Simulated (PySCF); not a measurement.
C$_{3}$H$_{7}$N$_{3}$Si

Input file:

```
{"job": {"kind": "nmr", "xc": "PBE0", "basis": "pcSseg-1"}, "charge": 0, "multiplicity": 1}
C     -1.029028    -1.498556     0.431223
N     -0.929796    -0.087640     0.215384
N     -1.988755     0.698897     0.335403
N     -1.636619     1.906701     0.090509
C     -0.327493     1.926589    -0.196090
C      0.169723     0.634009    -0.124273
Si     1.875544    -0.072800    -0.401233
H     -2.058901    -1.716494     0.708958
H     -0.770690    -2.045068    -0.477496
H     -0.359283    -1.810303     1.234026
H      0.184310     2.835825    -0.434682
H      2.762404     1.024906    -0.769797
H      2.316396    -0.724077     0.836865
H      1.791511    -1.072463    -1.470963
```

Run with:

```sh
OMP_NUM_THREADS=1 python probes_run.py task.json out
```

Geometry: GFN2-xTB.

Level of theory: PySCF, PBE0/pcSseg-1, SCF density, gas phase, non-relativistic.

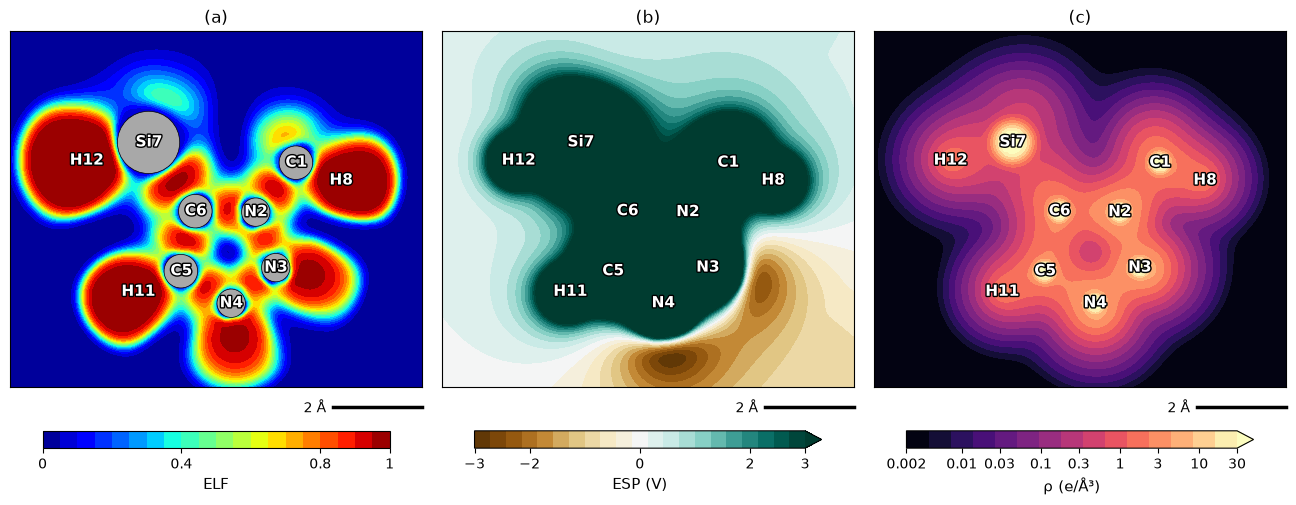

Figure 1. (a) electron localisation function; (b) electrostatic potential; (c) total electron density on the plane of atoms N2, N3 and N4. Grey discs cover the atomic cores in the ELF map.

Question: What does the map show?

Answer: Atoms in the plane: C, N, Si and H.
N–N (1.28 Å): ρ is about 2.9 e/Å³ halfway; the ELF peaks at about 0.90 between the atoms, as expected for localised, covalent bonding.
C–N (1.34 Å): ρ at the midpoint is about 2.4 e/Å³; the ELF peaks at about 0.90 between the atoms, as expected for a covalent bond.
C–C (1.39 Å): ρ is about 2.1 e/Å³ halfway; the ELF peaks at about 0.95 between the atoms (localised, covalent bonding).
C–Si (1.87 Å): ρ is about 0.94 e/Å³ halfway; the ELF peaks at about 0.95 between the atoms, as expected for localised, covalent bonding.
C–H (1.07 Å): the density is about 2.1 e/Å³ at the midpoint; the ELF climbs to about 1 towards the hydrogen, as it does in any bond to H (an ordinary covalent bond to hydrogen).
The ELF also peaks beside N4 and N3, away from the bonds: lone-pair regions.
In this plane, outside the dense part of the molecule, the potential is most negative (−2.9 V) near N4.

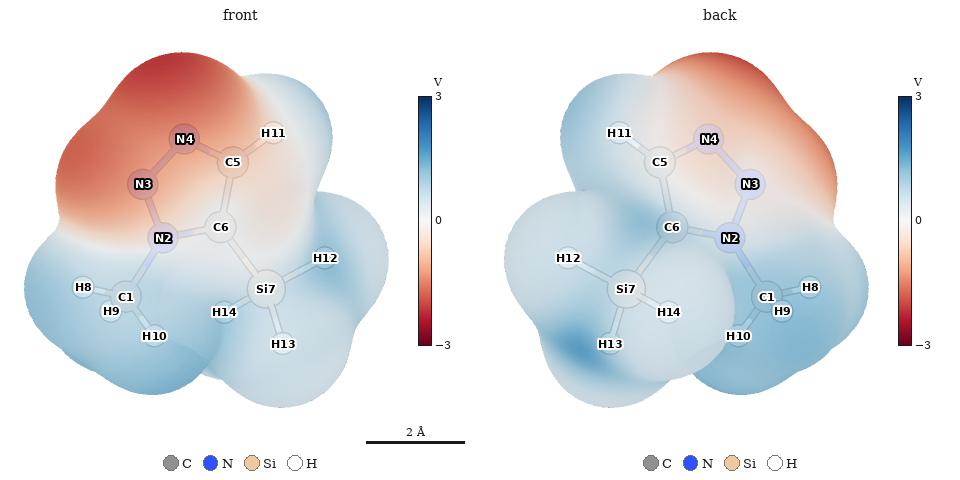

Figure 2. The molecular electrostatic potential painted on the density surface at 0.002 e/bohr³, seen from the front and from behind; red is negative and blue positive.

Question: Which sites attract a positive test charge, and which a negative one?

Answer: A positive charge is drawn to the negative regions and a negative charge to the positive ones. The most negative region (about −2.1 V) lies over N4, the most positive (about +1.5 V) over Si7. N4 is a likely acceptor of a hydrogen bond.

Question: How polar is the molecule by this calculation?

Answer: Its dipole moment is 4.37 D.

Time and hardware: the PBE0/pcSseg-1 NMR shielding run behind this (14 atoms in its input) took 22 s of wall time on one thread (processor not recorded).
